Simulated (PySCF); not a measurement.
System: C₅H₄F₃O₃P.

```xyz
16

O    -1.6536    0.9526    1.7687
P    -1.2722    0.4796    0.4446
O    -1.8937    1.3193   -0.7614
C     0.4743    0.3214    0.0894
C     1.5669    0.4795    0.8998
C     2.6871    0.2103    0.0868
C     2.1898   -0.0943   -1.1472
O     0.8577   -0.0326   -1.1547
C    -1.9634   -1.2363    0.0495
F    -1.6901   -1.6658   -1.1829
F    -1.4829   -2.1489    0.8986
F    -3.2930   -1.2172    0.1791
H    -2.4734    2.0101   -0.4285
H     1.5476    0.7549    1.9339
H     3.7164    0.2381    0.3786
H     2.6749   -0.3618   -2.0657
```

Geometry: GFN2-xTB.

These are results of PBE0/pcSseg-1, SCF density, gas phase, non-relativistic (PySCF 2.14.0), not measurements.

What will maps of the electron density and electron localisation function show?

Answer. C–O (1.33 Å): ρ at the midpoint is about 2.5 e/Å³; the ELF peaks at about 0.90 between the atoms: a shared but strongly polarised pair.
C–C (1.36 Å): the density is about 2.2 e/Å³ at the midpoint; the ELF peaks at about 0.95 between the atoms, as expected for localised, covalent bonding.
P–O (1.46 Å): the density is about 1.9 e/Å³ at the midpoint; the ELF peaks at about 0.85 between the atoms; a polar covalent bond.
C–P (1.79 Å): ρ at the midpoint is about 1.3 e/Å³; the ELF peaks at about 0.95 between the atoms; localised, covalent bonding.

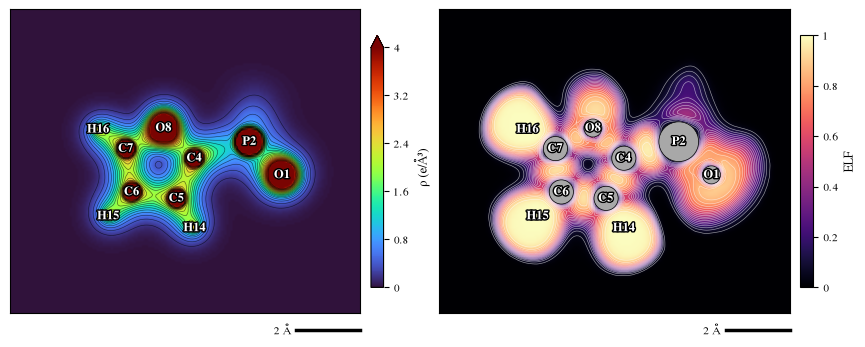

Computed electron density and electron localisation function on the plane of atoms C6, C5 and H14, in this order. Grey discs cover the atomic cores in the ELF map. 

Run time: the PBE0/pcSseg-1 NMR shielding run behind this (16 atoms in its input) took 2.4 min (wall time) on one thread (processor not recorded).
